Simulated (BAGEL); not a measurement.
# CH4AsN (SMILES C1N[AsH]1): HF/6-31G(d) (density fitting with qzvpp-jkfit, spherical functions)

What is the energy change on altering one bond length of CH4AsN at HF/6-31G* (density fitting with qzvpp-jkfit, spherical functions)? 

The results are computed with BAGEL 1.2.2.

7 further runs of the same task are left out: 4 that didn't finish, 3 set aside as unsound or not needed. Runs told in other sessions of the task aren't counted.

**1. Starting point**

CH4AsN: 7 atoms, total charge 0, spin state singlet. SMILES: `C1N[AsH]1`. Geometry: relaxed at PBE0-D4/def2-TZVP.

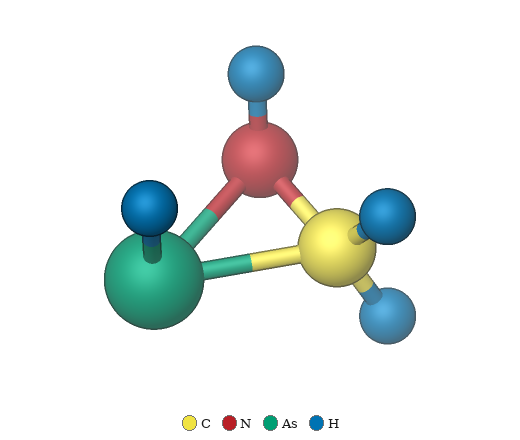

The structure, seen from a chosen angle (carbon yellow, nitrogen red, arsenic teal, hydrogen blue).

**2. The energy at HF/6-31G(d) (density fitting with qzvpp-jkfit, spherical functions)**

input.json reads:

```json
{ "bagel": [

{
  "title": "molecule",
  "basis": "6-31gs.json",
  "df_basis": "qzvpp-jkfit",
  "angstrom": "true",
  "geometry": [
    { "atom": "C", "xyz": [      -0.558800,      -0.027500,      -0.489100 ] },
    { "atom": "N", "xyz": [      -0.466700,       0.191100,       0.920000 ] },
    { "atom": "As", "xyz": [       0.756200,      -1.194700,       0.387100 ] },
    { "atom": "H", "xyz": [      -1.470300,      -0.517900,      -0.815700 ] },
    { "atom": "H", "xyz": [      -0.165800,       0.714400,      -1.178700 ] },
    { "atom": "H", "xyz": [       0.045600,       1.040100,       1.133900 ] },
    { "atom": "H", "xyz": [       1.920900,      -0.273600,      -0.003100 ] }
  ]
},

{
  "title": "hf"
},

{
  "title": "print",
  "file": "orbitals.molden",
  "orbitals": "true"
}

]}
```

The basis set 6-31G* is read from a file made from the Basis Set Exchange's data (not shown).

Run with:

```sh
$ BAGEL_NUM_THREADS=1 BAGEL input.json > input.out
```

What it wrote:

```text
* using 1 threads per process

  ===============================================================
  ===============================================================

  *** Geometry ***

  { "atom" : "C", "xyz" : [     -1.055979,     -0.051967,     -0.924265 ] },
  { "atom" : "N", "xyz" : [     -0.881935,      0.361127,      1.738548 ] },
  { "atom" : "As", "xyz" : [      1.429011,     -2.257656,      0.731513 ] },
  { "atom" : "H", "xyz" : [     -2.778464,     -0.978689,     -1.541450 ] },
  { "atom" : "H", "xyz" : [     -0.313317,      1.350020,     -2.227420 ] },
  { "atom" : "H", "xyz" : [      0.086172,      1.965504,      2.142760 ] },
  { "atom" : "H", "xyz" : [      3.629975,     -0.517029,     -0.005858 ] },

  Number of auxiliary basis functions:      490

  Since a DF basis is specified, we compute 2- and 3-index integrals:
    o Being stored without compression. Storage requirement is 0.018 GB

  Number of basis functions:       68
  Number of electrons      :       50

    * METHOD: MOLECULE                             0.26

  *** RHF ***

  === Nuclear Repulsion ===
   182.6318846908

      * DIIS with orbital gradients will be used.

  === RHF iteration (6-31gs.json) ===
      0      -2328.34406443          0.01916067           0.04
      1      -2328.41934750          0.01366533           0.03
      2      -2328.48023692          0.00168529           0.03
      3      -2328.48179287          0.00052699           0.03
      4      -2328.48189422          0.00013201           0.03
      5      -2328.48191442          0.00004450           0.03
      6      -2328.48191745          0.00001662           0.03
      7      -2328.48191785          0.00000633           0.03
      8      -2328.48191791          0.00000276           0.03
      9      -2328.48191792          0.00000082           0.03
     10      -2328.48191792          0.00000035           0.03
     11      -2328.48191792          0.00000014           0.03
     12      -2328.48191792          0.00000005           0.03
     13      -2328.48191792          0.00000002           0.03
     14      -2328.48191792          0.00000001           0.03
    * SCF iteration converged.

    * Permanent dipole moment:
           (   -0.358284,    -0.490791,     0.563642) a.u.

    * METHOD: HF                                   0.64

    * METHOD: PRINT                                0.00

  ===============================================================
```

Wall time 1.1 s (1 thread of Intel Xeon 6975P-C (Granite Rapids), shared host); peak memory 0.1 GiB.

**3. The distorted shape, same level**

input.json reads:

```json
{ "bagel" : [

{
  "title" : "molecule",
  "basis" : "6-31gs.json",
  "df_basis" : "qzvpp-jkfit",
  "angstrom" : "true",
  "geometry" : [
    { "atom" : "C", "xyz" : [      -0.617736,      -0.138759,      -0.385684 ] },
    { "atom" : "N", "xyz" : [      -0.525636,       0.079841,       1.023416 ] },
    { "atom" : "As", "xyz" : [       0.697264,      -1.305959,       0.490516 ] },
    { "atom" : "H", "xyz" : [      -1.529236,      -0.629159,      -0.712284 ] },
    { "atom" : "H", "xyz" : [      -0.165800,       0.714400,      -1.178700 ] },
    { "atom" : "H", "xyz" : [      -0.013336,       0.928841,       1.237316 ] },
    { "atom" : "H", "xyz" : [       1.861964,      -0.384859,       0.100316 ] }
  ]
},

{
  "title" : "hf",
  "charge" : 0
},

{
  "title" : "print",
  "file" : "orbitals.molden",
  "orbitals" : "true"
}

]}
```

The basis set 6-31G* is read from a file made from the Basis Set Exchange's data (not shown).

Run with:

```sh
$ BAGEL_NUM_THREADS=1 BAGEL input.json > input.out
```

What it wrote:

```text
* using 1 threads per process

  ===============================================================
  ===============================================================

  *** Geometry ***

  { "atom" : "C", "xyz" : [     -1.167352,     -0.262217,     -0.728837 ] },
  { "atom" : "N", "xyz" : [     -0.993308,      0.150878,      1.933976 ] },
  { "atom" : "As", "xyz" : [      1.317638,     -2.467905,      0.926941 ] },
  { "atom" : "H", "xyz" : [     -2.889837,     -1.188938,     -1.346022 ] },
  { "atom" : "H", "xyz" : [     -0.313317,      1.350020,     -2.227420 ] },
  { "atom" : "H", "xyz" : [     -0.025201,      1.755255,      2.338188 ] },
  { "atom" : "H", "xyz" : [      3.518602,     -0.727278,      0.189570 ] },

  Number of auxiliary basis functions:      490

  Since a DF basis is specified, we compute 2- and 3-index integrals:
    o Being stored without compression. Storage requirement is 0.018 GB

  Number of basis functions:       68
  Number of electrons      :       50

    * METHOD: MOLECULE                             0.17

  *** RHF ***

  === Nuclear Repulsion ===
   181.8226696158

      * DIIS with orbital gradients will be used.

  === RHF iteration (6-31gs.json) ===
      0      -2328.32955304          0.01916318           0.04
      1      -2328.40316578          0.01371357           0.04
      2      -2328.46479768          0.00171168           0.04
      3      -2328.46639978          0.00054306           0.04
      4      -2328.46650993          0.00014045           0.04
      5      -2328.46653301          0.00004966           0.04
      6      -2328.46653695          0.00002091           0.04
      7      -2328.46653759          0.00000768           0.04
      8      -2328.46653767          0.00000326           0.04
      9      -2328.46653768          0.00000097           0.04
     10      -2328.46653769          0.00000045           0.04
     11      -2328.46653768          0.00000016           0.04
     12      -2328.46653769          0.00000005           0.04
     13      -2328.46653769          0.00000002           0.04
     14      -2328.46653769          0.00000001           0.04
    * SCF iteration converged.

    * Permanent dipole moment:
           (   -0.362903,    -0.454780,     0.518432) a.u.

    * METHOD: HF                                   0.69

    * METHOD: PRINT                                0.00

  ===============================================================
```

Wall time 1 s (1 thread of Intel Xeon 6975P-C (Granite Rapids), shared host); peak memory 0.1 GiB.

**4. Outcome**

Level: HF/6-31G* (density fitting with qzvpp-jkfit, spherical functions).

| quantity | value |
| --- | --- |
| first shape: total energy | -2328.48192 Eh |
| first shape: dipole moment | 2.11 D |
| first shape: HOMO energy | -9.31 eV |
| first shape: LUMO energy | 3.07 eV |
| first shape: HOMO–LUMO gap | 12.38 eV |
| distorted shape: total energy | -2328.46654 Eh |
| distorted shape: dipole moment | 1.98 D |
| distorted shape: HOMO energy | -9.33 eV |
| distorted shape: LUMO energy | 3.02 eV |
| distorted shape: HOMO–LUMO gap | 12.35 eV |
| energy change with the C1–H5 bond stretched from 1.086 to 1.249 Å | 0.419 eV |

What this shows: With the C1–H5 bond stretched from 1.086 to 1.249 Å the energy rises by 0.42 eV (9.7 kcal/mol). The first shape isn't relaxed at this level, so the change isn't measured from a minimum.
